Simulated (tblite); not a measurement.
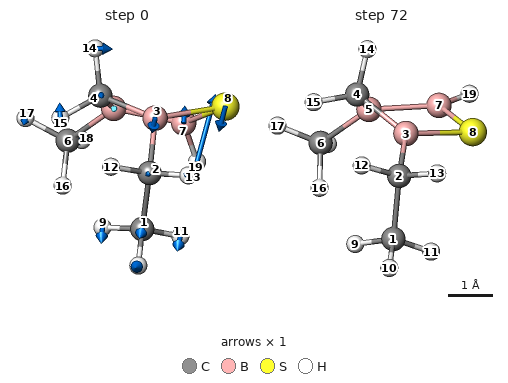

The structure of C₄H₁₁B₃S before (left) and after (right) a relaxation, at one scale. The blue arrows give the displacements, at their true length.

The picture is a ball-and-stick view, seen from a free direction.

Theory: tblite 0.8.0, GFN2-xTB geometry optimisation, gas phase. 

Q: What changed between the two?

A: The energy falls by 93.1 kJ/mol in 72 geometry steps. H19 moves most after the best rigid fit: 1.68 Å. By element the largest moves are H 1.68 Å, S 0.68 Å, B 0.47 Å, C 0.39 Å. Among the contacts that change: B7–S8 1.886 → 1.793 Å, B3–S8 1.895 → 1.825 Å, C1–H11 1.116 → 1.088 Å, C1–H9 1.114 → 1.088 Å. Bond angles that change, for instance: B5–B7–H19 118.6° → 138.2°, C6–B5–B7 119.3° → 129.0°, B3–C4–B5 105.7° → 97.7°. Among other motions, torsion angles change about B3–S8 by about 30°, C4–B5 by about 25°. The run took 0.92 s on 1 thread of Arm Neoverse N1, with other jobs on the host.
